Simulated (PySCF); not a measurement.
**CH3O2Si: property calculation**

- system: CH3O2Si, multiplicity 2, SMILES O=[C]O[SiH3]
- method: HF/cc-pVTZ, UHF (PySCF 2.14.0)

The geometry comes from this level: GFN2-xTB.

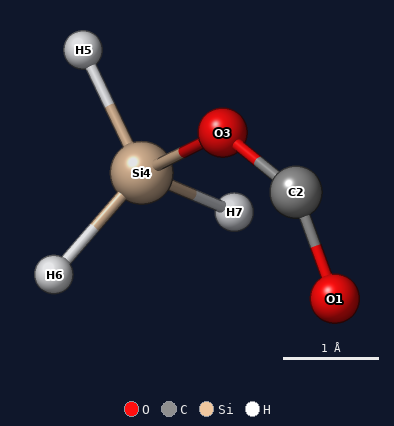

Figure 1. The input geometry (ball-and-stick view, seen at a tilt; atoms are numbered from 1 in the order of the input). Bond lengths as drawn: C–O 1.19 to 1.28 Å, H–Si 1.45 to 1.46 Å and O–Si 1.69 Å.

Input file (input.py)
```python
from pyscf import gto

molecule = gto.M(
    atom=[
    ('O', (0.396800, -2.009140, 1.285570)),
    ('C', (1.107630, -1.116120, 0.935970)),
    ('O', (0.928780, -0.048100, 0.261660)),
    ('Si', (-0.408610, 0.665020, -0.495100)),
    ('H', (0.272320, 1.844560, -1.000230)),
    ('H', (-1.413190, 0.923040, 0.527940)),
    ('H', (-0.883720, -0.259260, -1.515820)),
],
    verbose=3,
    basis='cc-pvtz',
    charge=0,
    spin=1,
    max_memory=40,
)

hf = molecule.UHF()
hf.direct_scf_tol = 1e-13
hf.max_cycle = 60
hf.conv_tol = 1e-08
hf.kernel()

etot = hf.e_tot
print('E(%s) = %.9f' % ('HF', etot))
hf.analyze()
quad = hf.quad_moment()
```

Run as:
```bash
OMP_NUM_THREADS=1 python input.py
```

The program's output
```
WARN: HOMO -0.11567626333723 >= LUMO -0.11567626333723

converged SCF energy = -478.348901808734  <S^2> = 0.76298746  2S+1 = 2.0129456
E(HF) = -478.348901809
**** MO energy ****
                             alpha | beta                alpha | beta
MO #1   energy= -68.8318569339951  | -68.8313975635482  occ= 1 | 1
MO #2   energy= -20.6244653427324  | -20.6181747475251  occ= 1 | 1
MO #3   energy= -20.5778597574646  | -20.5694935434967  occ= 1 | 1
MO #4   energy= -11.3943456886832  | -11.3695808176641  occ= 1 | 1
MO #5   energy= -6.17814850964737  | -6.17748595612112  occ= 1 | 1
MO #6   energy= -4.28566889199443  | -4.28376728438585  occ= 1 | 1
MO #7   energy= -4.28367389945422  | -4.28338676617386  occ= 1 | 1
MO #8   energy= -4.28366890841654  | -4.2833742100626   occ= 1 | 1
MO #9   energy= -1.49106189712618  | -1.46572987325709  occ= 1 | 1
MO #10  energy= -1.39763944605368  | -1.37413261387045  occ= 1 | 1
MO #11  energy= -0.908216624989121 | -0.871775652684617 occ= 1 | 1
MO #12  energy= -0.733849327689368 | -0.720260588002267 occ= 1 | 1
MO #13  energy= -0.712284396527119 | -0.666766074506067 occ= 1 | 1
MO #14  energy= -0.676763855029514 | -0.658261019970938 occ= 1 | 1
MO #15  energy= -0.669430901426013 | -0.633317255974395 occ= 1 | 1
MO #16  energy= -0.560078555112062 | -0.534537898002524 occ= 1 | 1
MO #17  energy= -0.532505412468517 | -0.522699671688365 occ= 1 | 1
MO #18  energy= -0.509675830336478 | -0.49265959142184  occ= 1 | 1
MO #19  energy= -0.487798394921706 | -0.485548879757703 occ= 1 | 1
MO #20  energy= -0.392003618204532 | 0.0805846764632321 occ= 1 | 0
MO #21  energy= 0.102760410809367  | 0.136641942305507  occ= 0 | 0
MO #22  energy= 0.145705947822588  | 0.154507352032418  occ= 0 | 0
MO #23  energy= 0.162100581983276  | 0.164412100799007  occ= 0 | 0
MO #24  energy= 0.176903163133609  | 0.182211796800811  occ= 0 | 0
MO #25  energy= 0.184614978185709  | 0.213800322032204  occ= 0 | 0
MO #26  energy= 0.277157279409921  | 0.277704183287572  occ= 0 | 0
MO #27  energy= 0.282923935952048  | 0.284764679198769  occ= 0 | 0
MO #28  energy= 0.294654275034135  | 0.309443492288082  occ= 0 | 0
MO #29  energy= 0.340387960205099  | 0.345017072878985  occ= 0 | 0
MO #30  energy= 0.343153604432367  | 0.3501008901195    occ= 0 | 0
MO #31  energy= 0.346207280185512  | 0.356753271875633  occ= 0 | 0
MO #32  energy= 0.376668082326686  | 0.389630699583531  occ= 0 | 0
MO #33  energy= 0.424728634024698  | 0.434701342134821  occ= 0 | 0
MO #34  energy= 0.43507734754102   | 0.438099263227941  occ= 0 | 0
MO #35  energy= 0.437581644058405  | 0.462257593986465  occ= 0 | 0
MO #36  energy= 0.461857669650001  | 0.483588858594445  occ= 0 | 0
MO #37  energy= 0.482920750742512  | 0.498709100947211  occ= 0 | 0
MO #38  energy= 0.519245948541569  | 0.544588307785332  occ= 0 | 0
MO #39  energy= 0.633638049724242  | 0.643055046215808  occ= 0 | 0
MO #40  energy= 0.678499300336274  | 0.68229731083782   occ= 0 | 0
MO #41  energy= 0.69146891368967   | 0.695506371823118  occ= 0 | 0
MO #42  energy= 0.720577293216406  | 0.72922275396625   occ= 0 | 0
MO #43  energy= 0.725647711459391  | 0.73275250473427   occ= 0 | 0
MO #44  energy= 0.808800082718362  | 0.809095875885035  occ= 0 | 0
MO #45  energy= 0.815964695917631  | 0.838318552970988  occ= 0 | 0
MO #46  energy= 0.838772732568056  | 0.842038630110926  occ= 0 | 0
MO #47  energy= 0.85033528259443   | 0.885983421823534  occ= 0 | 0
MO #48  energy= 0.896215641774281  | 0.916912665324442  occ= 0 | 0
MO #49  energy= 0.902784227563392  | 0.920535585235479  occ= 0 | 0
MO #50  energy= 0.925408150087165  | 0.926832133992354  occ= 0 | 0
MO #51  energy= 0.972924069942943  | 0.982574614382752  occ= 0 | 0
MO #52  energy= 1.00695827908935   | 1.01091462739774   occ= 0 | 0
MO #53  energy= 1.01666008147078   | 1.02583543294965   occ= 0 | 0
MO #54  energy= 1.05024215624026   | 1.06109264793742   occ= 0 | 0
MO #55  energy= 1.07420507936563   | 1.07640420501179   occ= 0 | 0
MO #56  energy= 1.14458352826979   | 1.14912423999193   occ= 0 | 0
MO #57  energy= 1.18261802791755   | 1.18467358161747   occ= 0 | 0
MO #58  energy= 1.19251703709841   | 1.19671067167177   occ= 0 | 0
MO #59  energy= 1.19851572396103   | 1.20658482150754   occ= 0 | 0
MO #60  energy= 1.21677299782929   | 1.22052275231663   occ= 0 | 0
MO #61  energy= 1.22762941751949   | 1.2316651292987    occ= 0 | 0
MO #62  energy= 1.27360249757254   | 1.27976783451277   occ= 0 | 0
MO #63  energy= 1.32667705230262   | 1.33659104735829   occ= 0 | 0
MO #64  energy= 1.35052030589187   | 1.35297395492144   occ= 0 | 0
MO #65  energy= 1.41960375107786   | 1.423002667765     occ= 0 | 0
MO #66  energy= 1.44832311616804   | 1.45366113756871   occ= 0 | 0
MO #67  energy= 1.46694576106744   | 1.46852518281269   occ= 0 | 0
MO #68  energy= 1.50216027677564   | 1.50667971005083   occ= 0 | 0
MO #69  energy= 1.54773967221646   | 1.55034933280513   occ= 0 | 0
MO #70  energy= 1.55563451549759   | 1.57128831786381   occ= 0 | 0
MO #71  energy= 1.59070931939911   | 1.59598838614389   occ= 0 | 0
MO #72  energy= 1.620147637056     | 1.62059356762187   occ= 0 | 0
MO #73  energy= 1.65538309667705   | 1.66173930703586   occ= 0 | 0
MO #74  energy= 1.76699460087677   | 1.77610711334685   occ= 0 | 0
MO #75  energy= 1.78698673360169   | 1.78816524001845   occ= 0 | 0
MO #76  energy= 1.81680089745963   | 1.81879907074918   occ= 0 | 0
MO #77  energy= 1.82418840000725   | 1.83231255114928   occ= 0 | 0
MO #78  energy= 1.8903152087437    | 1.90611781459377   occ= 0 | 0
MO #79  energy= 1.92827725642211   | 1.93737298915559   occ= 0 | 0
MO #80  energy= 2.03291856688377   | 2.04598084677474   occ= 0 | 0
MO #81  energy= 2.07468969729692   | 2.08683524484339   occ= 0 | 0
MO #82  energy= 2.20545493929668   | 2.21362961072092   occ= 0 | 0
MO #83  energy= 2.21734844215121   | 2.28531743709934   occ= 0 | 0
MO #84  energy= 2.30448520191596   | 2.31714422199257   occ= 0 | 0
MO #85  energy= 2.34888169939803   | 2.35570119834313   occ= 0 | 0
MO #86  energy= 2.4269912304265    | 2.4398776122082    occ= 0 | 0
MO #87  energy= 2.56261083700229   | 2.57621545430132   occ= 0 | 0
MO #88  energy= 2.59570910170674   | 2.61037524361531   occ= 0 | 0
MO #89  energy= 2.60984664729135   | 2.61581186197656   occ= 0 | 0
MO #90  energy= 2.65621539589381   | 2.66770385561297   occ= 0 | 0
MO #91  energy= 2.71733616754602   | 2.73030273054343   occ= 0 | 0
MO #92  energy= 2.79928864320021   | 2.80156852225134   occ= 0 | 0
MO #93  energy= 2.95416096699002   | 2.96420896035191   occ= 0 | 0
MO #94  energy= 3.00611264266959   | 3.03065623780657   occ= 0 | 0
MO #95  energy= 3.03678959355695   | 3.0473783704513    occ= 0 | 0
MO #96  energy= 3.06858084592992   | 3.0837408334121    occ= 0 | 0
MO #97  energy= 3.10514871987238   | 3.11496096317385   occ= 0 | 0
MO #98  energy= 3.23568269704296   | 3.23904216386824   occ= 0 | 0
MO #99  energy= 3.28498989594932   | 3.32056256469954   occ= 0 | 0
MO #100 energy= 3.34502931356322   | 3.36892042358635   occ= 0 | 0
MO #101 energy= 3.34895658159466   | 3.39737008993799   occ= 0 | 0
MO #102 energy= 3.4096107125538    | 3.4098602522379    occ= 0 | 0
MO #103 energy= 3.44607633915746   | 3.45894483083257   occ= 0 | 0
MO #104 energy= 3.46284557400035   | 3.47934163333325   occ= 0 | 0
MO #105 energy= 3.51358709252718   | 3.51675802718961   occ= 0 | 0
MO #106 energy= 3.5283829780219    | 3.53828965487126   occ= 0 | 0
MO #107 energy= 3.60256360159158   | 3.61538131268172   occ= 0 | 0
MO #108 energy= 3.63719238369408   | 3.65229687097832   occ= 0 | 0
MO #109 energy= 3.66076374619945   | 3.66197847292429   occ= 0 | 0
MO #110 energy= 3.68944346198862   | 3.70196125988541   occ= 0 | 0
MO #111 energy= 3.71499075997479   | 3.72130880069974   occ= 0 | 0
MO #112 energy= 3.7318640632328    | 3.73495204210062   occ= 0 | 0
MO #113 energy= 3.82324259802222   | 3.82392415939296   occ= 0 | 0
MO #114 energy= 3.83453126186062   | 3.83900705771468   occ= 0 | 0
MO #115 energy= 3.87317349370916   | 3.87726690019512   occ= 0 | 0
MO #116 energy= 3.90020917462755   | 3.90438425156327   occ= 0 | 0
MO #117 energy= 3.959551438731     | 3.96156135203813   occ= 0 | 0
MO #118 energy= 3.97975665942821   | 3.98057689655675   occ= 0 | 0
MO #119 energy= 3.99303773855868   | 3.99315633503639   occ= 0 | 0
MO #120 energy= 4.04233196389342   | 4.05218412151443   occ= 0 | 0
MO #121 energy= 4.19804625366268   | 4.19863932110766   occ= 0 | 0
MO #122 energy= 4.2038717340465    | 4.20414415009645   occ= 0 | 0
MO #123 energy= 4.26585003664166   | 4.26830540901801   occ= 0 | 0
MO #124 energy= 4.33144217203082   | 4.33950142137301   occ= 0 | 0
MO #125 energy= 4.33876982871285   | 4.35687435507673   occ= 0 | 0
MO #126 energy= 4.36551704666791   | 4.36620151722633   occ= 0 | 0
MO #127 energy= 4.41416646712482   | 4.41499185896503   occ= 0 | 0
MO #128 energy= 4.44580935475422   | 4.44689648139188   occ= 0 | 0
MO #129 energy= 4.48327542006212   | 4.48463093789513   occ= 0 | 0
MO #130 energy= 4.49178745100338   | 4.49262734022846   occ= 0 | 0
MO #131 energy= 4.53476573352074   | 4.54126148854336   occ= 0 | 0
MO #132 energy= 4.56104340565828   | 4.56182606734122   occ= 0 | 0
MO #133 energy= 4.69206134050318   | 4.69520286293547   occ= 0 | 0
MO #134 energy= 4.73531882956123   | 4.75321677789066   occ= 0 | 0
MO #135 energy= 4.97638544648295   | 4.98282020887621   occ= 0 | 0
MO #136 energy= 4.9827063308788    | 4.9853331044336    occ= 0 | 0
MO #137 energy= 4.99617209403461   | 4.99686721682082   occ= 0 | 0
MO #138 energy= 5.4979602718729    | 5.50373427024316   occ= 0 | 0
MO #139 energy= 5.54712919414005   | 5.54963906968942   occ= 0 | 0
MO #140 energy= 5.54829926127322   | 5.55030261574693   occ= 0 | 0
MO #141 energy= 5.5927155400775    | 5.59886092833451   occ= 0 | 0
MO #142 energy= 5.59383878545215   | 5.60009109040334   occ= 0 | 0
MO #143 energy= 5.81655758869743   | 5.82193944029747   occ= 0 | 0
MO #144 energy= 5.87592488143735   | 5.88014632122277   occ= 0 | 0
MO #145 energy= 5.88525954994767   | 5.89112238780272   occ= 0 | 0
MO #146 energy= 5.95750540759131   | 5.96373375556691   occ= 0 | 0
MO #147 energy= 6.01589944884202   | 6.02059033524286   occ= 0 | 0
MO #148 energy= 6.24872103181241   | 6.26166713241819   occ= 0 | 0
MO #149 energy= 6.46261134787993   | 6.47011562406314   occ= 0 | 0
MO #150 energy= 6.54499050758254   | 6.55109989046256   occ= 0 | 0
MO #151 energy= 6.75103504746663   | 6.76389847564694   occ= 0 | 0
MO #152 energy= 6.76396235620041   | 6.77783789233852   occ= 0 | 0
MO #153 energy= 6.83389498866888   | 6.84280424625924   occ= 0 | 0
MO #154 energy= 6.83517440624765   | 6.84835815524693   occ= 0 | 0
MO #155 energy= 6.970000021851     | 6.97969056857434   occ= 0 | 0
MO #156 energy= 7.02200630439713   | 7.02816064974274   occ= 0 | 0
MO #157 energy= 7.15185374697362   | 7.16450965267676   occ= 0 | 0
MO #158 energy= 7.2924640591428    | 7.29468958382694   occ= 0 | 0
MO #159 energy= 7.35058032380001   | 7.35481313827031   occ= 0 | 0
MO #160 energy= 7.37816858183853   | 7.39061269078273   occ= 0 | 0
MO #161 energy= 7.55617413325011   | 7.56400432223537   occ= 0 | 0
MO #162 energy= 7.6993659217087    | 7.70889995197109   occ= 0 | 0
MO #163 energy= 7.70621160460624   | 7.71709525963683   occ= 0 | 0
MO #164 energy= 8.94829955380684   | 8.9577784329818    occ= 0 | 0
MO #165 energy= 11.7069713586764   | 11.7178275875062   occ= 0 | 0
MO #166 energy= 13.362269070796    | 13.3760229074243   occ= 0 | 0

To work with the spin densities directly, `use mulliken_meta_spin()` only printing them here.

 ** Mulliken spin pop alpha/beta on meta-lowdin orthogonal AOs **
 ** Mulliken Spin Density (per atom)  **
spin density of  0 O =      0.11658
spin density of  1 C =      0.78504
spin density of  2 O =      0.05019
spin density of  3 Si =      0.04795
spin density of  4 H =     -0.00089
spin density of  5 H =      0.00058
spin density of  6 H =      0.00055
 ** Mulliken pop alpha/beta on meta-lowdin orthogonal AOs **
 ** Mulliken atomic charges   ( Nelec_alpha | Nelec_beta ) **
charge of  0O =     -0.46918  (     4.29288      4.17630 )
charge of  1C =      0.54089  (     3.12208      2.33703 )
charge of  2O =     -0.60242  (     4.32630      4.27612 )
charge of  3Si =      0.92482  (     6.56157      6.51362 )
charge of  4H =     -0.12913  (     0.56412      0.56501 )
charge of  5H =     -0.13243  (     0.56650      0.56592 )
charge of  6H =     -0.13255  (     0.56655      0.56600 )
Dipole moment(X, Y, Z, Debye): -0.87733,  2.80125, -1.87496
Traceless quadrupole moment (Debye*A):
```

Results in brief

- outcome: converged
- total energy: −478.348902 hartree
- basis functions: 166
- ⟨S²⟩: 0.763
- dipole moment: 3.48 D
- hardware: 1 thread of Arm Neoverse V1, 24 GiB of memory available, shared host
- wall time: 54 s
- peak memory: 0.13 GiB
